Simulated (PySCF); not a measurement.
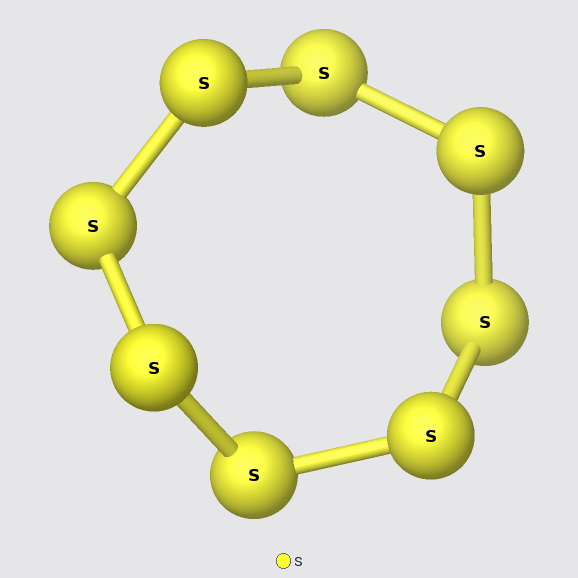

Computed geometry: GFN2-xTB optimisation. No frequency run is at hand to confirm it as a minimum. Level of theory: PBE0/def2-SVPD, gas phase (PySCF 2.14.0). Excitations: vertical, linear response.

### Estimate the LUMO energy (Kohn–Sham orbital).

−2.37 eV.

### Estimate the HOMO energy (Kohn–Sham orbital).

−7.77 eV.

### Estimate the mean static polarisability.

168.6 bohr³.

### Give the lowest vertical singlet excitation at this level.

4.19 eV.

Run time: the TDDFT PBE0/def2-SVPD run behind this (8 atoms in its input) took 28 s on one thread of Arm Neoverse V2, with a peak memory of 0.89 GiB. The host was shared with other jobs.
